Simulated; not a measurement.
# PBE/cc-pVDZ run of CH5AlGeO (SMILES O=[CH][GeH2][AlH2])

What is the vertical singlet–triplet gap of CH5AlGeO at PBE/cc-pVDZ? 

The calculation is run with an electronic-structure code.

72 further runs of the same task are left out: 72 set aside as unsound or not needed. Runs told in other sessions of the task aren't counted.

### 1 The system as given

CH5AlGeO: 9 atoms, total charge 0, spin state singlet. As SMILES, `O=[CH][GeH2][AlH2]`. The coordinates come from a PBE0-D4/def2-TZVP relaxation. This is one conformer, not always the lowest.

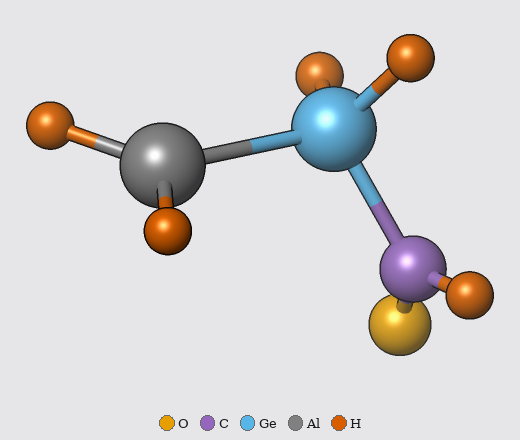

The structure, seen from a chosen angle (oxygen amber, carbon purple, germanium blue, aluminium grey, hydrogen orange).

### 2 A single-point energy at PBE/cc-pVDZ

The input, molecule.yaml:

```yaml
crystal:
  periodic: [false, false, false]
  atoms:
    - {symbol: O, position_ang: [-0.559900, 0.933700, -2.383700]}
    - {symbol: C, position_ang: [0.288100, 0.366900, -1.753500]}
    - {symbol: Ge, position_ang: [0.548000, 0.626500, 0.225200]}
    - {symbol: Al, position_ang: [-0.849600, -1.010200, 1.461300]}
    - {symbol: H, position_ang: [0.962400, -0.366200, -2.257100]}
    - {symbol: H, position_ang: [0.229300, 2.100100, 0.528800]}
    - {symbol: H, position_ang: [2.052000, 0.385500, 0.486200]}
    - {symbol: H, position_ang: [-0.703300, -2.549400, 1.107400]}
    - {symbol: H, position_ang: [-1.878600, -0.533100, 2.568200]}
basis:
  gaussian:
    orbitals: cc-pVDZ
accuracy: high
hamiltonian:
  xc: pbe
output: {orbitals: {seedname: orbitals}}
```

The run is started by

```bash
dft run molecule.yaml --threads 1 --pin off --max-ram 2610MiB --events-out events.jsonl --progress --plain --runs-dir runs
```

The program printed:

```text
Warning: RAYON_NUM_THREADS=1 ignored (pool sized by the plan → 1); use --threads N
Functional definition: PBE
  name "PBE"
  parameter kappa = 0.804
  parameter beta = 0.06672455060314922
  exchange = pbe_x(kappa = kappa, mu = beta*pi^2/3)
  correlation = pbe_c(beta = beta)
2242 factors; integrals over basis functions are off by at most 4.4e-9 eV
mean field evaluation 1: about -66258.0574 eV, gradient 4.3e1 eV
mean field evaluation 2: about -66195.7321 eV, gradient 1.3e2 eV
mean field evaluation 4: about -66262.0830 eV, gradient 1.2e1 eV
mean field evaluation 8: about -66262.5131 eV, gradient 2.7e-1 eV
mean field evaluation 16: about -66262.5133 eV, gradient 6.8e-5 eV
mean field -66262.51333522 eV, -2435.1024507247 hartree, gradient 6.6e-8 eV, S^2 0.000000; 0 other end points of the search recorded, 0 dependent functions left out
reference -66262.51333937 eV, -2435.1024508773 hartree; 32, 32 occupied and 66, 66 virtual orbitals, 2242 factors
Total energy: -66262.51333937 eV, -2435.1024508773 hartree
```

Run time: 12 s. Hardware: 1 thread of Arm Neoverse V2, shared host; peak memory 0.28 GiB.

### 3 The triplet, same level

The input, job.yaml:

```yaml
crystal:
  periodic: [false, false, false]
  atoms:
    - symbol: O
      position_ang: [-0.559900, 0.933700, -2.383700]
    - symbol: C
      position_ang: [0.288100, 0.366900, -1.753500]
    - symbol: Ge
      position_ang: [0.548000, 0.626500, 0.225200]
    - symbol: Al
      position_ang: [-0.849600, -1.010200, 1.461300]
    - symbol: H
      position_ang: [0.962400, -0.366200, -2.257100]
    - symbol: H
      position_ang: [0.229300, 2.100100, 0.528800]
    - symbol: H
      position_ang: [2.052000, 0.385500, 0.486200]
    - symbol: H
      position_ang: [-0.703300, -2.549400, 1.107400]
    - symbol: H
      position_ang: [-1.878600, -0.533100, 2.568200]
basis:
  gaussian: {orbitals: cc-pVDZ}
magnetization: {spin_polarized: true, initial_magnetization: 2}
hamiltonian: {xc: {name: PBE}}
accuracy: high
output: {orbitals: {seedname: orbitals}}
```

The run is started by

```bash
dft run job.yaml --threads 1 --pin off --max-ram 2610MiB --events-out events.jsonl --progress --plain --runs-dir runs
```

The program printed:

```text
Warning: RAYON_NUM_THREADS=1 ignored (pool sized by the plan → 1); use --threads N
[... 6 set-up lines as earlier in the session ...]
2242 factors; integrals over basis functions are off by at most 4.4e-9 eV
mean field evaluation 1: about -66250.6715 eV, gradient 4.0e1 eV
mean field evaluation 2: about -65973.7357 eV, gradient 1.6e2 eV
mean field evaluation 4: about -66255.4432 eV, gradient 3.3e1 eV
mean field evaluation 8: about -66260.1178 eV, gradient 3.5e-1 eV
mean field evaluation 16: about -66260.1113 eV, gradient 1.9e-3 eV
mean field evaluation 32: about -66253.9538 eV, gradient 2.0e1 eV
mean field -66260.11126144 eV, -2435.0141761414 hartree, gradient 4.3e-8 eV, S^2 2.005188; 6 other end points of the search recorded, 0 dependent functions left out
reference -66260.11126574 eV, -2435.0141762995 hartree; 33, 31 occupied and 65, 67 virtual orbitals, 2242 factors
Total energy: -66260.11126574 eV, -2435.0141762995 hartree
```

Run time: 29 s. Hardware: 1 thread of Arm Neoverse V2, shared host; peak memory 0.38 GiB.

### 4 Results

At PBE/cc-pVDZ:

| quantity | value |
| --- | --- |
| singlet: total energy | -2435.10245 Eh |
| singlet: HOMO energy | -5.30 eV |
| singlet: LUMO energy | -3.00 eV |
| singlet: HOMO–LUMO gap | 2.30 eV |
| triplet: total energy | -2435.01418 Eh |
| triplet: HOMO energy (highest over α and β) | -3.39 eV |
| triplet: ⟨S²⟩ | 2.005 |
| vertical energy of the triplet above the singlet | 2.402 eV |

**Reading.** At this shape the triplet lies 2.40 eV (232 kJ/mol) above the singlet.
